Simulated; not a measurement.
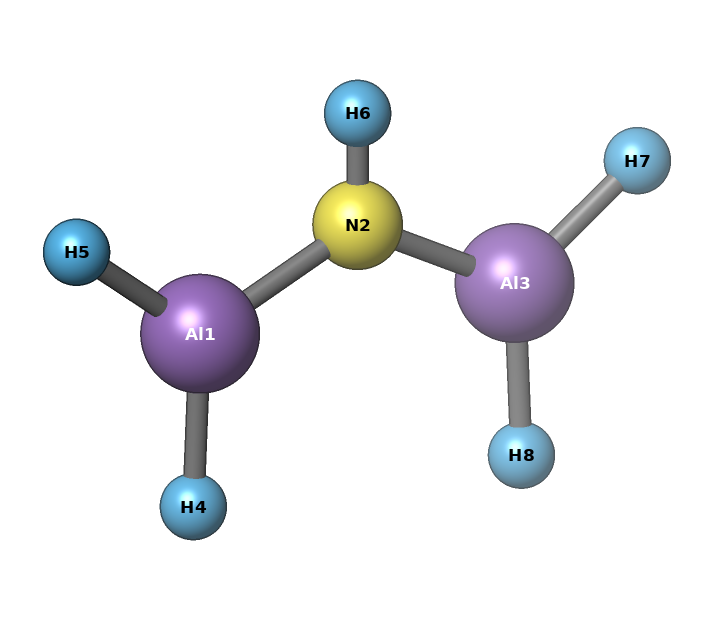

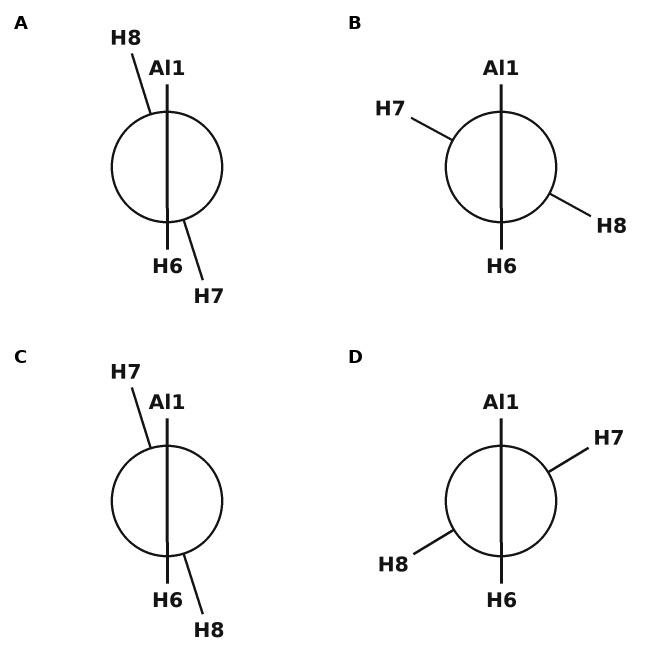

Atoms fade into the background with distance from the viewer. Bonds that would overlap in a projection are set slightly apart. The geometry was computed by an optimisation with PBE-D4/def2-SVP. No frequency run is at hand to confirm it as a minimum.

Q: Which Newman projection shows the view along N2–Al3, with N2 in front?

A: A. The torsion angle Al1–N2–Al3–H7 is 179°, antiperiplanar (anti).

The run behind this (8 atoms in its input) needed 12 s of wall time on 2 threads of Intel Xeon at 2.8 GHz. The host was shared, and the program was a development build.
